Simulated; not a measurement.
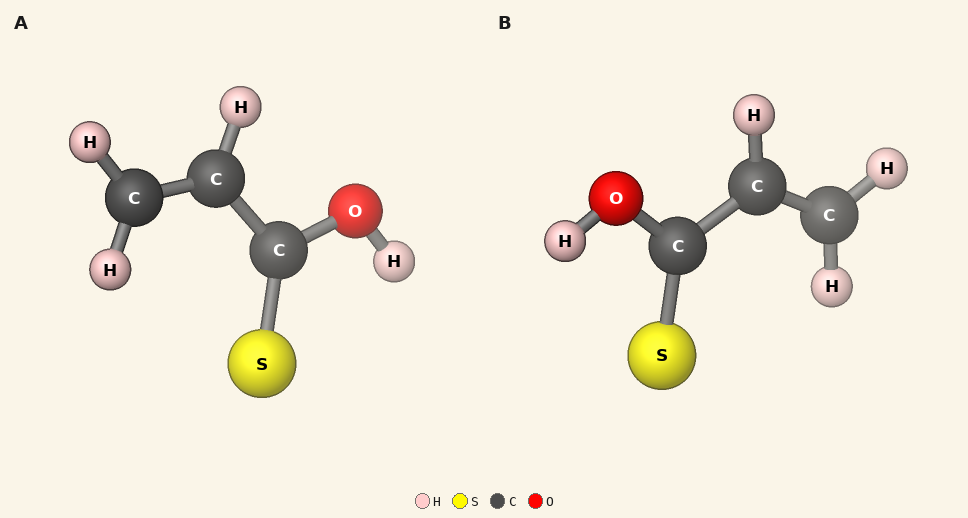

Depth is shown by fading: the farther an atom, the more it takes the colour of the background. The computed structure is the end point of a PBE0-D4/def2-TZVP optimisation.

### How are A and B related: the same structure turned, mirror images, conformers, diastereomers or constitutional isomers?

They are the same structure, C3H4OS, seen from two directions. With point group Cs it is achiral, so its mirror image would be the same too.

Run time: the PBE0-D4/def2-TZVP run behind this (9 atoms in its input) took 14 s of wall time on 4 threads (processor not recorded). The program was a development build.
